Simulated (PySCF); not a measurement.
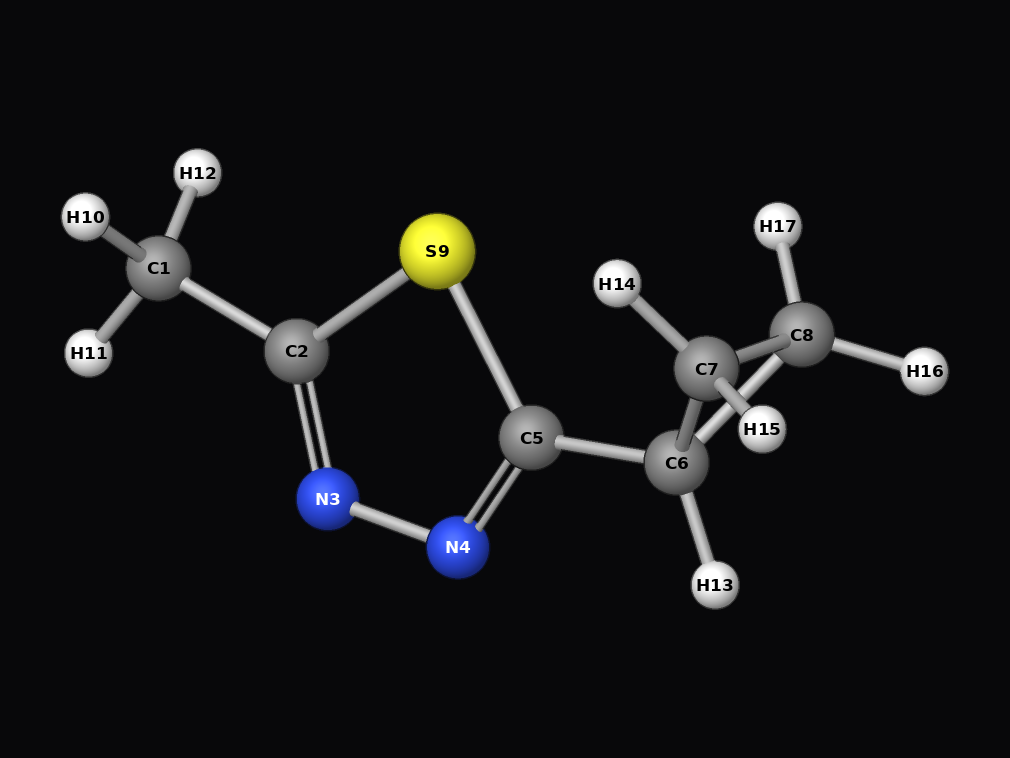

The questions are on isotropic NMR shieldings of the C atoms. Computed geometry: GFN2-xTB optimisation. No frequency run is at hand to confirm it as a minimum. Method: GIAO PBE0/pcSseg-1 NMR shielding, non-relativistic, gas phase (PySCF 2.14.0).

List the isotropic NMR shieldings of the C atoms.

```json
{"atom": "C1", "σ (ppm)": "168.3"}
{"atom": "C2", "σ (ppm)": "20.8"}
{"atom": "C5", "σ (ppm)": "4.2"}
{"atom": "C6", "σ (ppm)": "170.2"}
{"atom": "C7", "σ (ppm)": "169.3"}
{"atom": "C8", "σ (ppm)": "169.2"}
```

Timing: the PBE0/pcSseg-1 NMR shielding run behind this (17 atoms in its input) needed 35 s of wall time on one thread of Arm Neoverse V2, with a peak memory of 0.87 GiB. The host was shared with other jobs, which can slow a run.
